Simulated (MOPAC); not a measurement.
AlF4 (charge −1): frequency calculation

- system: AlF4, charge −1
- method: PM6, closed shell (MOPAC 23.2.5)

The geometry was optimised with PM6.

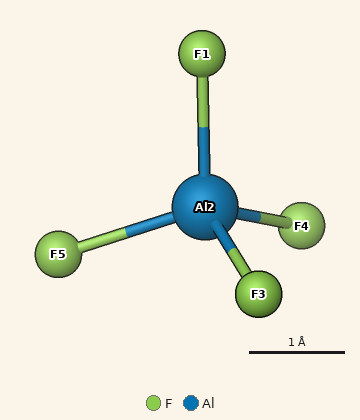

Fig. 1: The input geometry (ball-and-stick view, seen at a tilt; atoms are numbered from 1 in the order of the input). Sticks mark near contacts. Bond lengths as drawn: Al–F 1.67 Å.

Input file (alf4.mop)
```
PM6 FORCE THERMO(200,600,200) CHARGE=-1 AUX(PRECISION=9) THREADS=1


F     -0.111841 1    -0.292979 1     1.642193 1
Al    -0.002443 1    -0.004093 1    -0.002351 1
F     -1.328588 1     0.885809 1    -0.501638 1
F      0.032209 1    -1.461519 1    -0.823639 1
F      1.398210 1     0.852189 1    -0.326257 1
```

Hardware: 1 thread of AMD EPYC (Zen 3), 16 GiB of memory available, shared host.

Command:
```bash
mopac alf4.mop
```

What the program printed
```
MOPAC v23.2.5
PM6 CALCULATION RESULTS

 *  PM6        - The PM6 Hamiltonian to be used
 *
 *
 *
 *                 CHARGE ON SYSTEM = -1
 *
 *
 *
 *  FORCE      - FORCE CALCULATION SPECIFIED
 *  THREADS=1  - MULTI-THREADING NOT USED
 *  AUX        - OUTPUT AUXILIARY INFORMATION
 *  THERMO     - THERMODYNAMIC QUANTITIES TO BE CALCULATED
PM6 FORCE THERMO(200,600,200) CHARGE=-1 AUX(PRECISION=9) THREADS=1

   ATOM   CHEMICAL          X               Y               Z
  NUMBER   SYMBOL      (ANGSTROMS)     (ANGSTROMS)     (ANGSTROMS)

     1       F         -0.11184100  *  -0.29297900  *   1.64219300  *
     2      Al         -0.00244300  *  -0.00409300  *  -0.00235100  *
     3       F         -1.32858800  *   0.88580900  *  -0.50163800  *
     4       F          0.03220900  *  -1.46151900  *  -0.82363900  *
     5       F          1.39821000  *   0.85218900  *  -0.32625700  *

          CARTESIAN COORDINATES

    NO.       ATOM           X           Y           Z

     1         F         -0.1118     -0.2930      1.6422
     2        Al         -0.0024     -0.0041     -0.0024
     3         F         -1.3286      0.8858     -0.5016
     4         F          0.0322     -1.4615     -0.8236
     5         F          1.3982      0.8522     -0.3263

           Empirical Formula: F4 Al  =     5 atoms

      MOLECULAR POINT GROUP   :   Td

      RHF CALCULATION, NO. OF DOUBLY OCCUPIED LEVELS = 16

          HEAT OF FORMATION =    -455.570187 KCALS/MOLE

          CARTESIAN COORDINATE DERIVATIVES

   NUMBER  ATOM         X            Y            Z

     1       F     -0.008837     0.003944    -0.002271
     2      Al      0.016313    -0.003321    -0.016435
     3       F     -0.005424    -0.006168    -0.010576
     4       F     -0.006236     0.017331     0.014698
     5       F      0.004184    -0.011786     0.014584

 DIPOLE           X         Y         Z       TOTAL
 POINT-CHG.    -8.037    -0.000     0.000     8.037
 HYBRID         0.000    -0.000     0.000     0.000
 SUM           -8.037    -0.000     0.001     8.037

          GRADIENT NORM =   0.04183

          MOLECULAR WEIGHT =  102.98

          ROTATIONAL CONSTANTS IN CM(-1)

          A =    0.11885103   B =    0.11884254   C =    0.11883133

           PRINCIPAL MOMENTS OF INERTIA IN UNITS OF 10**(-40)*GRAM-CM**2

          A =      235.5281   B =      235.5449   C =      235.5671

          ORIENTATION OF MOLECULE IN FORCE CALCULATION

    NO.       ATOM         X         Y         Z

     1          F      -1.6733   -0.0000    0.0000
     2         Al       0.0000   -0.0000    0.0000
     3          F       0.5577    1.5776    0.0000
     4          F       0.5578   -0.7885   -1.3663
     5          F       0.5578   -0.7890    1.3662

    FIRST DERIVATIVES WILL BE USED IN THE CALCULATION OF SECOND DERIVATIVES

          ESTIMATED TIME TO COMPLETE CALCULATION =        0.23 SECONDS

    FOR POINT-GROUP Td   THERE ARE  24 UNIQUE SYMMETRY FUNCTIONS.

 STEP:   1 TIME =     0.01 SECS, INTEGRAL =      0.01 TIME LEFT: 172799.98
 STEP:   2 TIME =     0.00 SECS, INTEGRAL =      0.01 TIME LEFT: 172799.98
 STEP:   3 TIME =     0.00 SECS, INTEGRAL =      0.01 TIME LEFT: 172799.98
 STEP:   4 TIME =     0.01 SECS, INTEGRAL =      0.02 TIME LEFT: 172799.98
 STEP:   5 TIME =     0.01 SECS, INTEGRAL =      0.02 TIME LEFT: 172799.97
 STEP:   6 TIME =     0.01 SECS, INTEGRAL =      0.03 TIME LEFT: 172799.96
 STEP:   7                       INTEGRAL =      0.03 TIME LEFT: 172799.96
 STEP:   8                       INTEGRAL =      0.03 TIME LEFT: 172799.96
 STEP:   9                       INTEGRAL =      0.03 TIME LEFT: 172799.96
 STEP:  10                       INTEGRAL =      0.03 TIME LEFT: 172799.96
 STEP:  11                       INTEGRAL =      0.03 TIME LEFT: 172799.96
 STEP:  12                       INTEGRAL =      0.03 TIME LEFT: 172799.96
 STEP:  13                       INTEGRAL =      0.03 TIME LEFT: 172799.96
 STEP:  14                       INTEGRAL =      0.03 TIME LEFT: 172799.96
 STEP:  15                       INTEGRAL =      0.03 TIME LEFT: 172799.96

(To convert to Hartree/Bohr^2, multiply by (10^(-21) x N x a0^2)/(4.184 x 627.51) =  0.0642)

           FORCE MATRIX IN MILLIDYNES/ANGSTROM

                  F  1      Al  2       F  3       F  4       F  5
 ------------------------------------------------------------------
     F    1   5.330551
    Al    2   4.648267  11.865697
     F    3   0.418899   4.648621   5.330551
     F    4   0.418947   4.648921   0.418947   5.330551
     F    5   0.418911   4.647903   0.418911   0.418911   5.330551

          HEAT OF FORMATION =    -455.570187 KCALS/MOLE

          ZERO POINT ENERGY       6.647 KCAL/MOL

           NORMAL COORDINATE ANALYSIS (Total motion = 1 Angstrom)

   Root No.       1         2         3         4         5         6         7         8

                 1 E       1 E       1 T2      1 T2      1 T2      1 A1      2 T2      2 T2

                 167.2     167.2     271.0     271.0     271.0     754.9     915.8     915.8

           1   -0.0000    0.0000    0.1662   -0.1102    0.0113    0.2500   -0.1165   -0.3297
           2    0.2492   -0.0201   -0.1112   -0.1690   -0.0124    0.0000   -0.0026    0.0010
           3   -0.0201   -0.2492    0.0164    0.0040   -0.2020   -0.0000   -0.0004    0.0001
           4    0.0000    0.0000    0.1607   -0.1066    0.0109   -0.0000    0.1112    0.3147
           5   -0.0000    0.0000    0.1060    0.1610    0.0118    0.0000    0.3023   -0.1133
           6   -0.0000    0.0000   -0.0156   -0.0038    0.1925   -0.0000    0.0430   -0.0170
           7   -0.2349    0.0190   -0.0621    0.1926   -0.0012   -0.0833   -0.1125   -0.0020
           8    0.0830   -0.0068    0.1903    0.0594    0.0167   -0.2357   -0.3182    0.0029
           9    0.0201    0.2492    0.0164    0.0041   -0.2020   -0.0000   -0.0004    0.0001
          10    0.1010   -0.2129   -0.1573    0.0367   -0.1220   -0.0833    0.0477   -0.0624
          11   -0.1778   -0.1305   -0.1273   -0.0627    0.1438    0.1178   -0.0714    0.0853
          12    0.1439   -0.0117   -0.0115    0.1882    0.0687    0.2041   -0.1196    0.1462
          13    0.1339    0.1940   -0.1750    0.0323    0.0963   -0.0833    0.0234   -0.0528
          14   -0.1545    0.1573   -0.1022   -0.0564   -0.1649    0.1179   -0.0371    0.0718
          15   -0.1439    0.0117    0.0008   -0.1909    0.0620   -0.2041    0.0593   -0.1224

   Root No.       9

                 2 T2

                 915.8

           1   -0.0009
           2    0.0004
           3   -0.0030
           4    0.0008
           5   -0.0498
           6    0.3483
           7    0.0162
           8    0.0461
           9   -0.0030
          10    0.0903
          11   -0.1272
          12   -0.2242
          13   -0.1067
          14    0.1514
          15   -0.2644

           MASS-WEIGHTED COORDINATE ANALYSIS (NORMAL COORDINATES)

   Root No.       1         2         3         4         5         6         7         8

                 1 E       1 E       1 T2      1 T2      1 T2      1 A1      2 T2      2 T2

                 167.2     167.2     271.0     271.0     271.0     754.9     915.8     915.8

           1   -0.0000   -0.0000    0.3626   -0.2288    0.0315    0.5000   -0.2112   -0.5797
           2    0.4979    0.0454   -0.2309   -0.3695   -0.0251    0.0000   -0.0047    0.0017
           3   -0.0455    0.4979    0.0404    0.0043   -0.4345   -0.0000   -0.0007    0.0002
           4    0.0000   -0.0000    0.4180   -0.2637    0.0363   -0.0000    0.2402    0.6593
           5   -0.0000   -0.0000    0.2622    0.4196    0.0285    0.0000    0.6527   -0.2374
           6   -0.0000   -0.0000   -0.0459   -0.0048    0.4934   -0.0000    0.0930   -0.0365
           7   -0.4695   -0.0429   -0.1429    0.4115   -0.0092   -0.1666   -0.2039   -0.0036
           8    0.1659    0.0153    0.4062    0.1376    0.0393   -0.4714   -0.5765    0.0051
           9    0.0455   -0.4979    0.0405    0.0043   -0.4345   -0.0001   -0.0007    0.0003
          10    0.1976    0.4280   -0.3371    0.0681   -0.2676   -0.1667    0.0865   -0.1099
          11   -0.3583    0.2571   -0.2748   -0.1374    0.3079    0.2356   -0.1294    0.1503
          12    0.2874    0.0264   -0.0356    0.4064    0.1425    0.4083   -0.2168    0.2577
          13    0.2719   -0.3851   -0.3808    0.0635    0.2020   -0.1667    0.0424   -0.0925
          14   -0.3056   -0.3178   -0.2130   -0.1307   -0.3561    0.2357   -0.0672    0.1258
          15   -0.2875   -0.0264    0.0093   -0.4092    0.1385   -0.4082    0.1074   -0.2147

   Root No.       9

                 2 T2

                 915.8

           1   -0.0022
           2    0.0007
           3   -0.0050
           4    0.0025
           5   -0.0999
           6    0.6945
           7    0.0271
           8    0.0773
           9   -0.0050
          10    0.1509
          11   -0.2127
          12   -0.3748
          13   -0.1788
          14    0.2536
          15   -0.4429

          DESCRIPTION OF VIBRATIONS

 VIBRATION          2    1E          ATOM PAIR     ENERGY CONTRIBUTION    RADIAL
 FREQUENCY           167.18         Al2 -- F 3         +25.0% ( 43.3%)      0.0%
 TRANSITION DIPOLE   0.0000         F 1 -- Al2         +25.0% ( 43.3%)      0.0%
 TRAVEL (Ang.)       0.2914         Al2 -- F 4         +25.0% ( 43.3%)      0.0%
 REDUCED MASS        4.7496         Al2 -- F 5         +25.0% ( 43.3%)      0.0%
 EFFECTIVE MASS     18.9984
 FORCE CONSTANT      0.0782

 VIBRATION          5    1T2         ATOM PAIR     ENERGY CONTRIBUTION    RADIAL
 FREQUENCY           270.99         F 1 -- Al2         +31.3% (126.6%)      0.0%
 TRANSITION DIPOLE   2.5670         Al2 -- F 3         +31.3% (126.5%)      0.0%
 TRAVEL (Ang.)       0.2397         Al2 -- F 5         +18.8% ( 98.0%)      0.9%
 REDUCED MASS        4.3309         Al2 -- F 4         +18.6% ( 97.5%)      1.0%
 EFFECTIVE MASS     21.7943
 FORCE CONSTANT      0.1874

 VIBRATION          6    1A1         ATOM PAIR     ENERGY CONTRIBUTION    RADIAL
 FREQUENCY           754.94         Al2 -- F 3         +25.0% ( 45.7%)    100.0%
 TRANSITION DIPOLE   0.0000         F 1 -- Al2         +25.0% ( 45.7%)    100.0%
 TRAVEL (Ang.)       0.1371         Al2 -- F 4         +25.0% ( 45.7%)    100.0%
 REDUCED MASS        4.7496         Al2 -- F 5         +25.0% ( 45.7%)    100.0%
 EFFECTIVE MASS     18.9984
 FORCE CONSTANT      1.5949

 VIBRATION          9    2T2         ATOM PAIR     ENERGY CONTRIBUTION    RADIAL
 FREQUENCY           915.79         Al2 -- F 5         +39.0% ( 83.3%)     92.0%
 TRANSITION DIPOLE   6.7818         Al2 -- F 4         +31.9% ( 75.3%)     80.8%
 TRAVEL (Ang.)       0.0905         Al2 -- F 3         +14.8% ( 51.3%)      5.9%
 REDUCED MASS        8.9918         F 1 -- Al2         +14.2% ( 50.3%)      0.0%
 EFFECTIVE MASS     22.7619
 FORCE CONSTANT      4.4432

      SYMMETRY NUMBER FOR POINT-GROUP Td  = 12

          SYSTEM IS A GROUND STATE

          MOLECULE IS NOT LINEAR

          THERE ARE  9 GENUINE VIBRATIONS IN THIS SYSTEM
          THIS THERMODYNAMICS CALCULATION IS LIMITED TO
          MOLECULES WHICH HAVE NO INTERNAL ROTATIONS

                    CALCULATED THERMODYNAMIC PROPERTIES
                                          *
   TEMP. (K)   PARTITION FUNCTION   H.O.F.    ENTHALPY  HEAT CAPACITY ENTROPY
                                   KCAL/MOL   CAL/MOLE    CAL/K/MOL  CAL/K/MOL

 298.00  VIB.     0.8932D+01                  1784.2858    11.1067    10.3387
         ROT.     0.1075D+05                   888.2803     2.9808    21.4267
         INT.     0.9598D+05                  2672.5661    14.0875    31.7654
         TRA.     0.1010D+28                  1480.4672     4.9680    39.8032
         TOT.                     -455.570    4153.0333    19.0555    71.5686

 200.00  VIB.     0.3266D+01                   816.5935     8.5289     6.4352
         ROT.     0.5909D+04                   596.1613     2.9808    20.2381
         INT.     0.1930D+05                  1412.7547    11.5097    26.6732
         TRA.     0.5554D+27                   993.6021     4.9680    37.8220
         TOT.                     -457.317    2406.3569    16.4777    64.4953

 400.00  VIB.     0.2432D+02                  3023.3718    13.0686    13.9005
         ROT.     0.1671D+05                  1192.3226     2.9808    22.3042
         INT.     0.4065D+06                  4215.6944    16.0494    36.2047
         TRA.     0.1571D+28                  1987.2043     4.9680    41.2656
         TOT.                     -453.520    6202.8986    21.0174    77.4703

 600.00  VIB.     0.1431D+03                  5883.7000    15.2499    19.6695
         ROT.     0.3070D+05                  1788.4838     2.9808    23.5128
         INT.     0.4393D+07                  7672.1838    18.2307    43.1823
         TRA.     0.2886D+28                  2980.8064     4.9680    43.2800
         TOT.                     -449.070   10652.9902    23.1987    86.4623

   *: NOTE: HEATS OF FORMATION ARE RELATIVE TO THE
            ELEMENTS IN THEIR STANDARD STATE AT 298K
              (=  Standard Enthalpy of Formation).

            Hvib:  Zero-point energy is not included.
                   frequencies of less than zero cm-1 are not included.
            Hrot = (3/2)RT
            Htra = (3/2)RT + pV = (5/2)RT

            Heat capacity is Cp, not Cv

           FORCE CONSTANT IN CARTESIAN COORDINATES (Millidynes/A)

    ATOM   CHEMICAL       X               Y               Z
   NUMBER   SYMBOL  FORCE CONSTANT  FORCE CONSTANT  FORCE CONSTANT

      1       F        5.320482        0.235012        0.235012
      2      Al        6.851188        6.851188        6.851188
      3       F        0.799912        4.755582        0.235013
      4       F        0.800268        1.364379        3.625859
      5       F        0.800014        1.365701        3.624791

 *                    *
 * JOB ENDED NORMALLY *
 *                    *

 TOTAL JOB TIME:             0.07 SECONDS

 == MOPAC DONE ==
```

Results in brief

| quantity | value |
| --- | --- |
| outcome | converged |
| heat of formation | −455.57 kcal/mol |
| basis functions | 25 |
| zero-point energy | 0.010593 hartree |
| wavenumbers, lowest and highest | 167 and 916 cm⁻¹ |
| peak memory | 0.08 GiB |

MOPAC's energies along a path are heats of formation.
